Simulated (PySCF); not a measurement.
**Geometry relaxation of C$_{2}$H$_{4}$OSSi**

C$_{2}$H$_{4}$OSSi, computed with PBE0-D3(BJ)/def2-SVP geometry optimisation from the GFN2-xTB point and Hessian, gas phase (PySCF 2.14.0).

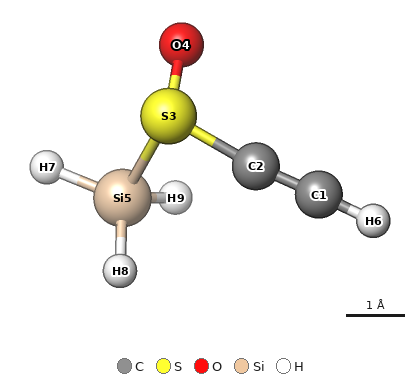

**Figure 1.** The input geometry (ball-and-stick view, seen at a tilt; atoms are numbered from 1 in the order of the input).

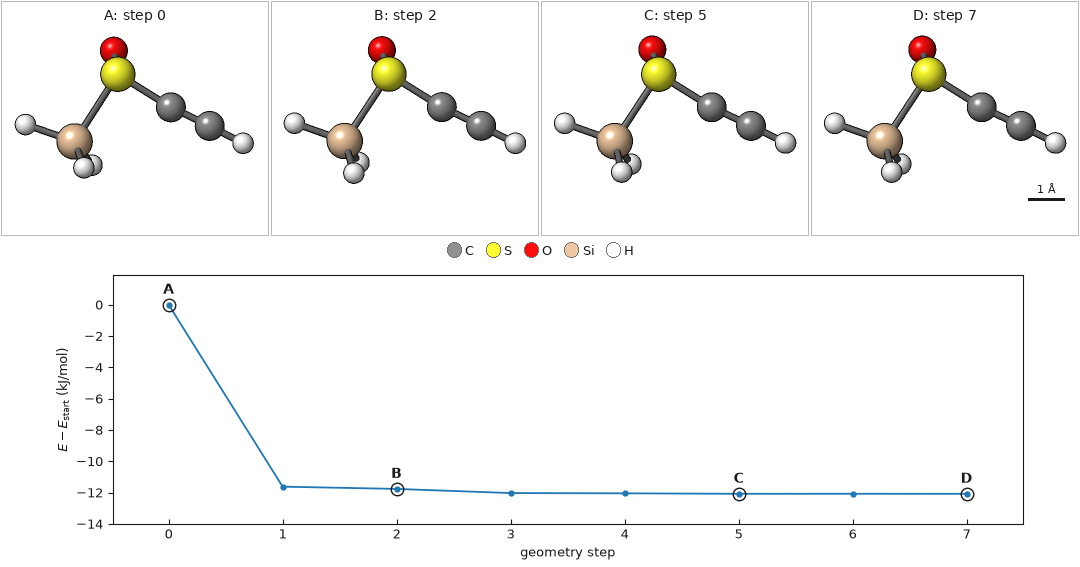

**Figure 2.** Frames of the relaxation (ball-and-stick view, seen at a tilt) above the curves, on which the letters mark them (steps are counted from 0).

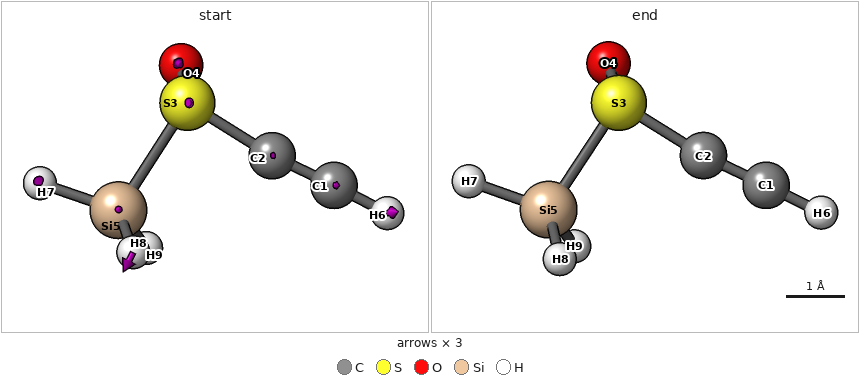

**Figure 3.** Before (left) and after (right) the relaxation, at one scale (ball-and-stick view, seen at a tilt). The pink arrows give the displacements, magnified 3 times. The energy falls by 12.1 kJ/mol in 7 geometry steps. Largest force component: 1.3 eV/Å at the start, 0.002 eV/Å at the end. The atom that moves furthest after the best rigid fit is H8 (0.14 Å). Largest moves by element: H 0.14 Å, O 0.08 Å, S 0.06 Å, C 0.04 Å, Si 0.03 Å. Distances before and after: Si5–H9 1.454 → 1.485 Å, Si5–H7 1.457 → 1.488 Å, S3–O4 1.480 → 1.506 Å, C1–H6 1.051 → 1.076 Å. Among the angles that change: S3–Si5–H8 102.5° → 109.8°, C2–S3–O4 107.5° → 111.4°, S3–Si5–H9 107.9° → 105.7°. (Atoms are counted from 1 in the order of the input.)

These pictures come from the run below.

### Input
```
{"job": {"xc": "PBE0", "basis": "def2-SVP", "kind": "refine"}, "charge": 0, "multiplicity": 1}
C     -2.346460    -0.229486     0.150567
C     -1.315807     0.319215    -0.131820
S      0.084873     1.286242    -0.524268
O      0.371810     2.148492     0.643824
Si     1.439627    -0.475810    -0.170326
H     -3.231058    -0.740638     0.398734
H      2.781012     0.059767    -0.360529
H      1.025163    -1.405944    -1.213644
H      1.204402    -0.955845     1.182282
```

The first line tells a small driver script what to run in PySCF; the rest is the geometry in Å.

Run as:
```bash
OMP_NUM_THREADS=1 python <driver script> task.json out
```

### Log
```
step      E/eV     max force
  0    -22874.02749   1.6833
  1    -22874.14792   0.4288
  2    -22874.14942   0.2079
  3    -22874.15216   0.0840
  4    -22874.15234   0.0766
  5    -22874.15265   0.0201
  6    -22874.15263   0.0217
  7    -22874.15267   0.0024
```

### Trajectory as extended XYZ (Å, eV, eV/Å), 8 frames, from step=0 to step=7
```
9
Properties=species:S:1:pos:R:3:forces:R:3 step=0 energy=-22874.02749
C    -2.3465   -0.2295    0.1506   -0.3860  -0.2410   0.1160
C    -1.3158    0.3192   -0.1318    1.1780   0.5410  -0.6630
S     0.0849    1.2862   -0.5243   -0.2880  -0.9600  -0.3680
O     0.3718    2.1485    0.6438    0.4480   1.2840   0.9920
Si    1.4396   -0.4758   -0.1703   -0.5850   0.4420  -0.4210
H    -3.2311   -0.7406    0.3987   -0.8860  -0.4650   0.2540
H     2.7810    0.0598   -0.3605    0.5790   0.1680  -0.0710
H     1.0252   -1.4059   -1.2136    0.0430  -0.6110  -0.4060
H     1.2044   -0.9558    1.1823   -0.1040  -0.1580   0.5660
9
Properties=species:S:1:pos:R:3:forces:R:3 step=1 energy=-22874.14792
C    -2.3597   -0.2445    0.1407   -0.1810  -0.0760   0.0330
C    -1.3262    0.3369   -0.1072    0.3710   0.1650  -0.1380
S     0.0772    1.3107   -0.4697   -0.1230  -0.1310  -0.0590
O     0.4110    2.2156    0.6806    0.0930   0.1380   0.1290
Si    1.4186   -0.4703   -0.1959   -0.1060   0.0610  -0.0610
H    -3.2695   -0.7694    0.3499   -0.1620  -0.0910   0.0470
H     2.7858    0.0489   -0.4200    0.1480   0.0710  -0.0150
H     1.0563   -1.5000   -1.2004   -0.0240  -0.0970  -0.0850
H     1.2200   -0.9218    1.1967   -0.0170  -0.0400   0.1490
9
Properties=species:S:1:pos:R:3:forces:R:3 step=2 energy=-22874.14942
C    -2.3937   -0.2360    0.1121    0.1290   0.0410   0.0140
C    -1.3359    0.3296   -0.0945   -0.1950  -0.0720  -0.0020
S     0.0678    1.3018   -0.4409    0.0600  -0.0080   0.0640
O     0.4412    2.1813    0.7245   -0.0340  -0.0200  -0.0460
Si    1.4293   -0.4687   -0.2003   -0.0060  -0.0280   0.0300
H    -3.3159   -0.7612    0.2975    0.0480   0.0420  -0.0110
H     2.7849    0.0789   -0.4947   -0.0510  -0.0380   0.0120
H     1.0405   -1.5486   -1.1585    0.0440   0.0650   0.0510
H     1.2952   -0.8710    1.2296    0.0040   0.0180  -0.1120
9
Properties=species:S:1:pos:R:3:forces:R:3 step=3 energy=-22874.15216
C    -2.3878   -0.2304    0.1498   -0.0670  -0.0500  -0.0080
C    -1.3385    0.3249   -0.1074    0.0390   0.0260   0.0130
S     0.0648    1.2887   -0.4746    0.0570   0.0550   0.0210
O     0.4330    2.1940    0.6732   -0.0370  -0.0450  -0.0320
Si    1.4282   -0.4725   -0.2042    0.0000  -0.0150  -0.0320
H    -3.3095   -0.7425    0.3644    0.0130   0.0170   0.0090
H     2.7898    0.0941   -0.4020   -0.0070  -0.0030  -0.0130
H     1.1113   -1.5214   -1.2174    0.0060   0.0250   0.0230
H     1.2222   -0.9288    1.1931   -0.0050  -0.0110   0.0190
9
Properties=species:S:1:pos:R:3:forces:R:3 step=4 energy=-22874.15234
C    -2.3798   -0.2360    0.1368   -0.0380  -0.0020   0.0000
C    -1.3337    0.3268   -0.1168    0.0660   0.0160  -0.0070
S     0.0721    1.2976   -0.4655   -0.0500  -0.0340  -0.0470
O     0.4136    2.1960    0.6914    0.0360   0.0430   0.0510
Si    1.4272   -0.4711   -0.1993    0.0070   0.0070  -0.0060
H    -3.3013   -0.7451    0.3546   -0.0200  -0.0160   0.0040
H     2.7909    0.0751   -0.4321    0.0140   0.0110   0.0100
H     1.0839   -1.5200   -1.1984   -0.0130  -0.0210  -0.0210
H     1.2407   -0.9174    1.2043   -0.0010  -0.0030   0.0170
9
Properties=species:S:1:pos:R:3:forces:R:3 step=5 energy=-22874.15265
C    -2.3864   -0.2332    0.1382    0.0160   0.0070   0.0100
C    -1.3349    0.3238   -0.1095   -0.0100  -0.0010  -0.0110
S     0.0685    1.2931   -0.4679   -0.0020  -0.0030   0.0040
O     0.4226    2.1937    0.6856    0.0040   0.0020   0.0040
Si    1.4293   -0.4716   -0.2019   -0.0050   0.0030   0.0010
H    -3.3082   -0.7424    0.3565   -0.0080  -0.0040  -0.0040
H     2.7910    0.0849   -0.4233    0.0060   0.0020  -0.0020
H     1.0939   -1.5223   -1.2038   -0.0010  -0.0040  -0.0070
H     1.2378   -0.9199    1.2010    0.0000  -0.0020   0.0040
9
Properties=species:S:1:pos:R:3:forces:R:3 step=6 energy=-22874.15263
C    -2.3868   -0.2328    0.1400   -0.0180  -0.0100  -0.0070
C    -1.3368    0.3244   -0.1124    0.0100   0.0050   0.0110
S     0.0682    1.2927   -0.4674    0.0070   0.0030  -0.0010
O     0.4243    2.1903    0.6883   -0.0040  -0.0040   0.0000
Si    1.4295   -0.4717   -0.2023   -0.0020  -0.0010  -0.0020
H    -3.3100   -0.7419    0.3548    0.0090   0.0060   0.0020
H     2.7906    0.0869   -0.4256   -0.0030  -0.0030  -0.0010
H     1.0947   -1.5250   -1.2028    0.0020   0.0060   0.0040
H     1.2398   -0.9170    1.2023    0.0000  -0.0020  -0.0050
9
Properties=species:S:1:pos:R:3:forces:R:3 step=7 energy=-22874.15267
C    -2.3863   -0.2334    0.1389   -0.0010   0.0010   0.0000
C    -1.3359    0.3245   -0.1110    0.0010   0.0000   0.0000
S     0.0685    1.2932   -0.4673    0.0000   0.0010   0.0010
O     0.4233    2.1922    0.6874    0.0010  -0.0010   0.0020
Si    1.4292   -0.4716   -0.2019    0.0000  -0.0010  -0.0010
H    -3.3088   -0.7425    0.3550    0.0000   0.0000  -0.0010
H     2.7908    0.0851   -0.4255    0.0000   0.0000   0.0000
H     1.0936   -1.5236   -1.2028   -0.0010   0.0010  -0.0010
H     1.2392   -0.9180    1.2021    0.0000  -0.0020  -0.0010
```

### Results in brief

```tsv
quantity	value
outcome	converged
total energy	−840.609613 hartree
hardware	1 CPU thread, shared host
wall time	1.7 min
peak memory	0.49 GiB
```

Hardware used: one thread of AMD EPYC 7571. The machine was shared with other jobs.
